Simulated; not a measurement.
PdRh2S4

The calculation's input:

```
crystal:
  lattice:
    - [-3.2424944681, 3.2424944681, 2.7428491813]
    - [3.2424944681, -3.2424944681, 2.7428491813]
    - [3.2424944681, 3.2424944681, -2.7428491813]
  atoms:
    - { symbol: Pd, position: [0.0, 0.0, 0.0] }
    - { symbol: Rh, position: [0.0, 0.5, 0.5] }
    - { symbol: Rh, position: [0.5, 0.0, 0.5] }
    - { symbol: S, position: [0.0516411187, 0.9483588813, 0.5] }
    - { symbol: S, position: [0.5516411187, 0.0516411187, 0.1032822374] }
    - { symbol: S, position: [0.9483588813, 0.4483588813, 0.8967177626] }
    - { symbol: S, position: [0.4483588813, 0.5516411187, 0.5] }
kpoints:
  mp_grid: { grid: [6, 6, 6] }
hamiltonian:
  xc: r2scan
  dispersion: rvv10
scf:
  occupations: { method: fermi_dirac, width: 0.03 }
relax:
  f_tol: 0.01
  cell: {}
  max_steps: 120
output:
  write_density: true
  write_potential: true
  elf: true
  volumetric_format: npy
```

Command:

```sh
dft run input.yaml --threads 4 --pin off --max-ram 4608MiB --backend cpu --events-out ev --progress --plain --runs-dir out
```

Below, planes, directions and counts refer to the conventional cell (a = 6.68 Å, b = 6.68 Å, c = 5.52 Å, α = 90.00°, β = 90.00°, γ = 90.00°).

The fields are those of the run's last geometry, not of the input's.

Space group I422; a cell that goes back to a database of computed crystals (as listed there, or changed since), not necessarily the ambient phase; started from the SrAl2Te4-97 prototype, which need not be the ambient phase; computed without spin polarisation.

Theory: DFT, r2SCAN+rVV10, plane waves, PAW.

The density is the valence pseudo-density of a PAW calculation; it isn't the true density close to the nuclei.

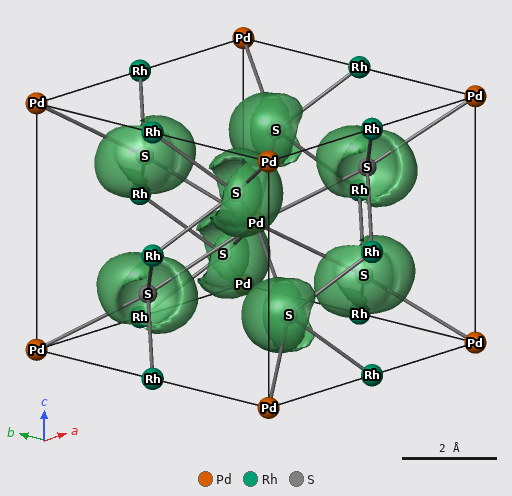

Figure 1. Isosurface of the ELF at 0.8 (green), seen at an oblique angle. Only the valence region is drawn (cores and ρ < 0.01 e/Å³ removed). Sticks mark near contacts.

Question: Describe the localisation domains.

Answer: At this value the surface marks out eight regions wrapped around S (the valence shell of each), counted in one cell of 14 atoms. Regions shared between cells count once. Along the contacts the grid gives the following. Rh–S (2.26 Å): the ELF peaks at about 0.80 in the valence shell of S, 0.8 Å from its nucleus, and is about 0.40 at the midpoint. Pd–S (2.79 Å): the ELF peaks at about 0.85 in the valence shell of S, 0.8 Å from its nucleus, and drops to about 0.15 between the two atoms.

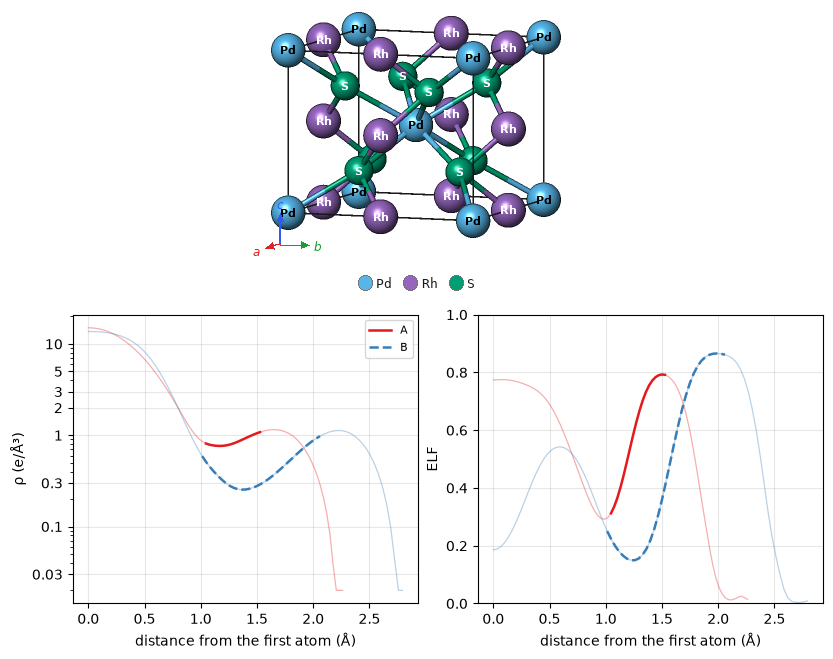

Figure 2. Valence charge density (pseudo) and ELF along straight lines between neighbouring atoms. Thin, pale parts lie inside the atomic spheres. The structure is drawn too.

Question: Which curve belongs to which contact (Pd–S and Rh–S)? The first atom named is at distance zero.

Answer: Curve A: Rh–S (2.26 Å): ρ at the midpoint is about 0.77 e/Å³; the ELF peaks at about 0.80 in the valence shell of S, 0.8 Å from its nucleus, and is about 0.40 at the midpoint. Curve B: Pd–S (2.79 Å): the density is about 0.25 e/Å³ at the midpoint; the ELF peaks at about 0.85 in the valence shell of S, 0.8 Å from its nucleus, and drops to about 0.15 between the two atoms.

The r2SCAN+rVV10 relaxation behind this (7 atoms in its input) took 64 s of wall time on 4 threads of Arm Neoverse V1, with a peak memory of 0.8 GiB. The host was shared with other jobs. The program was a development build.
